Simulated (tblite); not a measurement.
# C7H15PSi: geometry relaxation (part 1 of 3)

System: C7H15PSi.
Method: GFN2-xTB geometry optimisation, gas phase (tblite 0.8.0).

It belongs to a series of runs on one base structure; here: constitutional isomer.

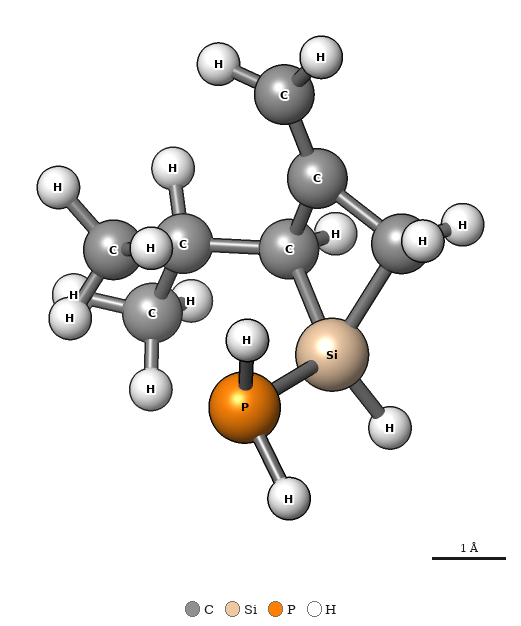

Fig. 1: The input geometry (ball-and-stick view, seen at a tilt).

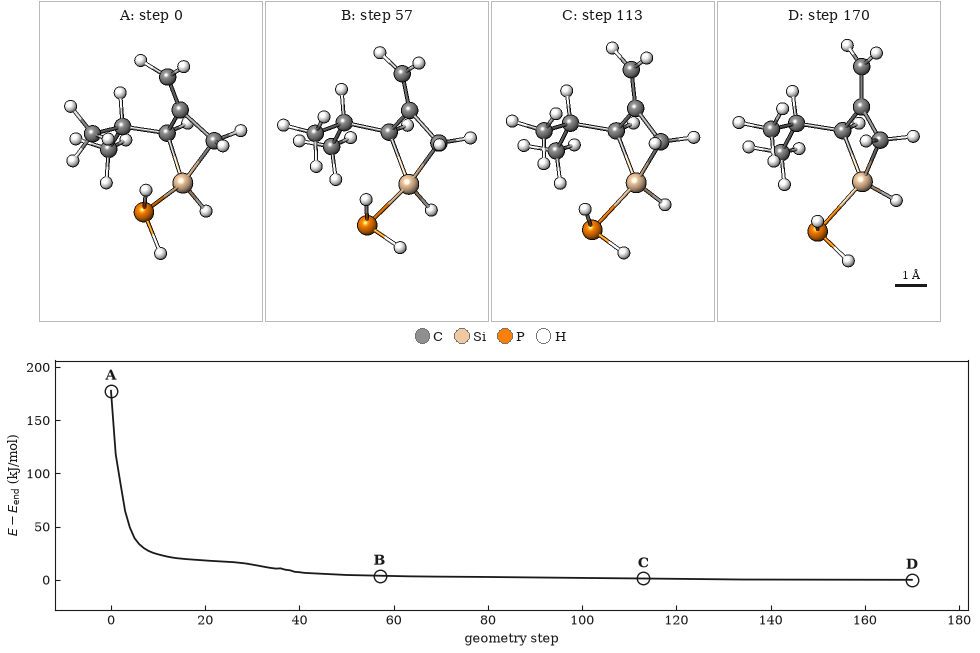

Fig. 2: Frames of the relaxation (ball-and-stick view, seen at a tilt) above the curves, on which the letters mark them (steps are counted from 0).

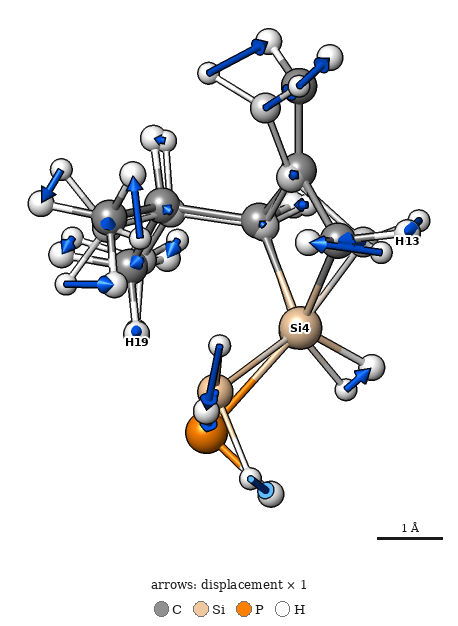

Fig. 3: Start (faint) and end (solid) with the displacements as blue arrows, at true length (ball-and-stick view, seen at a tilt). The two geometries are laid on each other by the best rigid fit. The atom that moves furthest after the best rigid fit is H11 (1.38 Å). By element the largest moves are H 1.38 Å, P 1.08 Å, C 0.86 Å, Si 0.09 Å. Among the contacts that change: Si4–C6 1.824 → 1.929 Å, P5–H15 1.461 → 1.383 Å, C3–Si4 1.848 → 1.923 Å, P5–H16 1.454 → 1.384 Å. Among the angles that change: Si4–P5–H16 112.0° → 95.4°, C3–C2–C6 88.4° → 103.6°, H15–P5–H16 106.8° → 92.0°. After 170 geometry steps the energy has fallen by 177.8 kJ/mol. Largest force component: 3.7 eV/Å at the start, 0.009 eV/Å at the end. (Atoms are counted from 1 in the order of the input.)

The input that produced these results follows, with the program's output.

### Input
```
{"job": {"kind": "relax", "xc": "GFN2-xTB", "basis": "xTB"}, "charge": 0, "multiplicity": 1}
C      0.401400     2.417600     0.673500
C      0.598500     1.444700    -0.224800
C      1.791600     0.983800    -1.001100
Si     1.249100    -0.781800    -0.934200
P      1.930300    -1.751100     0.913200
C     -0.183800     0.344500    -0.855400
C     -1.390100    -0.067800    -0.064000
C     -2.192000    -1.163300    -0.667900
C     -1.112700    -0.387100     1.376100
H      1.195300     3.108500     0.970200
H     -0.608500     2.498200     1.088200
H      2.759700     1.174000    -0.477700
H      1.761300     1.460400    -1.989300
H      1.474600    -1.519100    -2.178600
H      2.963300    -2.712100     0.535600
H      2.550200    -0.805100     1.827400
H     -0.488700     0.696200    -1.864000
H     -2.054700     0.837800    -0.050600
H     -1.696900    -2.142100    -0.641200
H     -3.097700    -1.286400    -0.005300
H     -2.615600    -0.891000    -1.666500
H     -0.077300    -0.145300     1.664200
H     -1.839500     0.177900     2.048600
H     -1.329700    -1.471600     1.531200
```

The first line tells a small driver script what to run in tblite; the rest is the geometry in Å.

Command:
```bash
OMP_NUM_THREADS=1 python <driver script> task.json out
```

### Output
```
step      E/eV     max force
  0    -728.38971    4.071
  1    -729.00841    1.762
  2    -729.28936    1.450
  3    -729.56229    1.065
  4    -729.72161    0.898
  5    -729.82652    0.597
  6    -729.88532    0.491
  7    -729.92381    0.390
  8    -729.95135    0.423
  9    -729.97046    0.342
 10    -729.98397    0.289
 11    -729.99578    0.264
 12    -730.00637    0.232
 13    -730.01514    0.276
 14    -730.02169    0.226
 15    -730.02662    0.122
 16    -730.03065    0.115
 17    -730.03413    0.150
 18    -730.03732    0.169
 19    -730.04051    0.137
 20    -730.04383    0.120
 21    -730.04701    0.106
 22    -730.04969    0.113
 23    -730.05199    0.110
 24    -730.05428    0.115
 25    -730.05689    0.130
 26    -730.06017    0.128
 27    -730.06440    0.139
 28    -730.06968    0.145
 29    -730.07612    0.229
 30    -730.08373    0.279
 31    -730.09219    0.257
 32    -730.10098    0.187
 33    -730.10958    0.207
 34    -730.11699    0.205
 35    -730.12297    0.193
 36    -730.12056    0.474
 37    -730.13389    0.225
 38    -730.13950    0.205
 39    -730.15440    0.146
 40    -730.15802    0.138
 41    -730.16438    0.113
 42    -730.16731    0.133
 43    -730.16932    0.121
 44    -730.17159    0.122
 45    -730.17326    0.105
 46    -730.17655    0.129
 47    -730.17833    0.131
 48    -730.18158    0.115
 49    -730.18359    0.091
 50    -730.18525    0.065
 51    -730.18633    0.073
 52    -730.18752    0.073
 53    -730.18878    0.090
 54    -730.18992    0.077
 55    -730.19086    0.081
 56    -730.19174    0.066
 57    -730.19294    0.075
 58    -730.19414    0.070
 59    -730.19522    0.083
 60    -730.19601    0.064
 61    -730.19668    0.056
 62    -730.19744    0.064
 63    -730.19822    0.068
 64    -730.19887    0.054
 65    -730.19938    0.047
 66    -730.19986    0.043
 67    -730.20038    0.053
 68    -730.20084    0.051
 69    -730.20116    0.039
 70    -730.20139    0.030
 71    -730.20162    0.032
 72    -730.20187    0.034
 73    -730.20212    0.035
 74    -730.20234    0.035
 75    -730.20259    0.038
 76    -730.20292    0.039
 77    -730.20335    0.043
 78    -730.20381    0.048
 79    -730.20428    0.047
 80    -730.20478    0.055
 81    -730.20533    0.056
 82    -730.20588    0.051
 83    -730.20631    0.042
 84    -730.20662    0.039
 85    -730.20693    0.034
 86    -730.20730    0.036
 87    -730.20773    0.045
 88    -730.20814    0.054
 89    -730.20851    0.055
 90    -730.20897    0.048
 91    -730.20958    0.058
 92    -730.21026    0.051
 93    -730.21082    0.047
 94    -730.21123    0.048
 95    -730.21160    0.049
 96    -730.21209    0.054
 97    -730.21268    0.058
 98    -730.21323    0.051
 99    -730.21366    0.044
100    -730.21405    0.044
101    -730.21447    0.057
102    -730.21491    0.057
103    -730.21529    0.068
104    -730.21561    0.033
105    -730.21589    0.034
106    -730.21619    0.045
107    -730.21657    0.054
108    -730.21693    0.046
109    -730.21723    0.038
110    -730.21750    0.042
111    -730.21785    0.065
112    -730.21840    0.083
113    -730.21912    0.076
114    -730.21987    0.058
115    -730.22039    0.066
116    -730.22091    0.081
117    -730.22152    0.063
118    -730.22251    0.043
119    -730.22306    0.050
120    -730.22370    0.055
121    -730.22422    0.054
122    -730.22489    0.051
123    -730.22546    0.070
124    -730.22612    0.066
125    -730.22667    0.045
126    -730.22717    0.039
127    -730.22749    0.041
128    -730.22803    0.047
129    -730.22847    0.045
130    -730.22885    0.044
131    -730.22908    0.043
132    -730.22926    0.034
133    -730.22938    0.027
134    -730.22951    0.021
135    -730.22960    0.024
136    -730.22973    0.024
137    -730.22982    0.021
138    -730.22991    0.021
139    -730.23001    0.025
140    -730.23014    0.034
141    -730.23027    0.034
142    -730.23038    0.028
143    -730.23047    0.019
144    -730.23055    0.019
145    -730.23063    0.020
146    -730.23073    0.018
147    -730.23082    0.024
148    -730.23092    0.024
149    -730.23103    0.028
150    -730.23118    0.030
151    -730.23135    0.024
152    -730.23152    0.018
153    -730.23158    0.015
154    -730.23164    0.018
155    -730.23169    0.013
156    -730.23175    0.012
157    -730.23179    0.014
158    -730.23183    0.016
159    -730.23188    0.016
160    -730.23194    0.016
161    -730.23201    0.015
162    -730.23207    0.016
163    -730.23213    0.015
164    -730.23218    0.015
165    -730.23223    0.019
166    -730.23228    0.012
167    -730.23234    0.014
168    -730.23238    0.013
169    -730.23241    0.011
170    -730.23244    0.010
```

### Trajectory as extended XYZ (Å, eV, eV/Å), 20 of the 171 frames kept, from step=0 to step=170
```
24
Properties=species:S:1:pos:R:3:forces:R:3 step=0 energy=-728.38971
C     0.4014    2.4176    0.6735   -0.2650  -1.1290  -0.9150
C     0.5985    1.4447   -0.2248    0.7130   0.5530  -0.2670
C     1.7916    0.9838   -1.0011    3.2600   2.3290   0.7220
Si    1.2491   -0.7818   -0.9342    1.7490  -1.5370  -0.9770
P     1.9303   -1.7511    0.9132   -0.0990  -1.3400   1.4070
C    -0.1838    0.3445   -0.8554   -3.7440   0.4810   0.8370
C    -1.3901   -0.0678   -0.0640   -1.4170   1.8660  -0.1670
C    -2.1920   -1.1633   -0.6679   -2.1880  -0.7760  -0.1080
C    -1.1127   -0.3871    1.3761   -0.5940  -0.4330   1.5650
H     1.1953    3.1085    0.9702   -0.5410  -0.4110  -0.1150
H    -0.6085    2.4982    1.0882    0.6670   0.2990   0.0400
H     2.7597    1.1740   -0.4777   -0.2730   0.4610  -0.6810
H     1.7613    1.4604   -1.9893    0.4250  -0.1200   0.3180
H     1.4746   -1.5191   -2.1786   -0.0650  -0.1920   0.0430
H     2.9633   -2.7121    0.5356   -0.4360   1.4160   0.2030
H     2.5502   -0.8051    1.8274    0.1010  -0.6250  -1.2910
H    -0.4887    0.6962   -1.8640    0.0320  -0.3350   0.4410
H    -2.0547    0.8378   -0.0506    0.1960  -0.3740  -0.1670
H    -1.6969   -2.1421   -0.6412    0.0950   0.4170  -0.4520
H    -3.0977   -1.2864   -0.0053    0.6230  -0.0300  -0.6470
H    -2.6156   -0.8910   -1.6665    0.7010  -0.4670   0.6050
H    -0.0773   -0.1453    1.6642   -0.5550  -0.1600   0.0700
H    -1.8395    0.1779    2.0486    1.0750  -0.6850  -0.6660
H    -1.3297   -1.4716    1.5312    0.5390   0.7920   0.2020
24
Properties=species:S:1:pos:R:3:forces:R:3 step=9 energy=-729.97046
C     0.4023    2.3639    0.6135    0.0740  -0.0210  -0.0280
C     0.6495    1.4271   -0.2838   -0.1140   0.0000  -0.1430
C     1.9466    1.0497   -0.9588   -0.0560   0.0280   0.0230
Si    1.3350   -0.7864   -0.9221   -0.0100   0.3370  -0.0560
P     1.7975   -1.8857    0.9839    0.0660  -0.1080   0.0610
C    -0.2454    0.3224   -0.8092   -0.1180   0.0910   0.1580
C    -1.5013   -0.0125   -0.0187   -0.1330  -0.1270   0.1410
C    -2.2879   -1.1589   -0.6573    0.0850  -0.0330  -0.0100
C    -1.1641   -0.3848    1.4333    0.0100   0.0030  -0.0500
H     1.1727    3.0502    0.9358   -0.0570  -0.0500  -0.0420
H    -0.5699    2.4970    1.0691    0.1590  -0.0490  -0.1310
H     2.8689    1.3755   -0.4891   -0.0160   0.0150   0.2070
H     1.9401    1.4643   -1.9678    0.0650  -0.1190  -0.0310
H     1.4855   -1.5670   -2.1527    0.0570  -0.1060   0.0030
H     2.9522   -2.5008    0.5458    0.0140  -0.1260  -0.2100
H     2.5706   -0.9030    1.5797   -0.1420   0.1730  -0.0330
H    -0.5474    0.6086   -1.8245    0.0450  -0.1140   0.0320
H    -2.1543    0.8688   -0.0297    0.0780   0.0630   0.0390
H    -1.6761   -2.0581   -0.6828    0.0510  -0.0410  -0.0020
H    -3.1775   -1.3662   -0.0642    0.0100   0.0070  -0.0700
H    -2.5941   -0.9356   -1.6770    0.0070   0.1120   0.0110
H    -0.1300   -0.1328    1.6644   -0.0580   0.0990   0.0700
H    -1.8076    0.1414    2.1348    0.0030  -0.0890   0.0150
H    -1.2771   -1.4571    1.5848   -0.0200   0.0540   0.0450
24
Properties=species:S:1:pos:R:3:forces:R:3 step=18 energy=-730.03732
C     0.4117    2.3687    0.5836   -0.0010  -0.0090  -0.0280
C     0.6365    1.4433   -0.3302   -0.0930  -0.0460   0.0330
C     1.9526    1.0556   -0.9549   -0.0640  -0.0120   0.0470
Si    1.3361   -0.7749   -0.9096   -0.1270   0.1020  -0.0440
P     1.8085   -1.9163    0.9593   -0.0690  -0.0260   0.0130
C    -0.2590    0.3185   -0.7956   -0.0390  -0.0030   0.0130
C    -1.5121   -0.0118    0.0139    0.0380  -0.0320  -0.0090
C    -2.2796   -1.1519   -0.6557    0.0420   0.0050  -0.0240
C    -1.1757   -0.3837    1.4633    0.0230   0.0210  -0.0140
H     1.1871    3.0455    0.9079   -0.0360   0.0020  -0.0590
H    -0.5548    2.4937    1.0443    0.0460   0.0290  -0.0480
H     2.8242    1.3984   -0.4027    0.0390  -0.0580  -0.0190
H     2.0210    1.4310   -1.9768    0.0440   0.0000   0.0660
H     1.5134   -1.5931   -2.1142    0.0140  -0.0140  -0.0330
H     2.9514   -2.5020    0.4457    0.0660   0.0520  -0.0100
H     2.5081   -0.8648    1.5284    0.0530  -0.0570   0.0220
H    -0.5716    0.5429   -1.8224    0.0040  -0.0160   0.0350
H    -2.1542    0.8794    0.0062    0.0480  -0.0290   0.0140
H    -1.6581   -2.0442   -0.7010    0.0500  -0.0160   0.0300
H    -3.1829   -1.3898   -0.0979    0.0100   0.0320   0.0020
H    -2.5612   -0.8914   -1.6730   -0.0360   0.0570  -0.0260
H    -0.1583   -0.0850    1.7055    0.0170   0.0430   0.0610
H    -1.8402    0.1097    2.1678   -0.0600  -0.0330  -0.0060
H    -1.2545   -1.4579    1.6156    0.0310   0.0080  -0.0150
```

The GFN2-xTB geometry optimisation behind this (24 atoms in its input) took 5.9 s on one thread of Intel Xeon at 2.5 GHz, with a peak memory of 0.18 GiB. The host was shared with other jobs, which can slow a run.
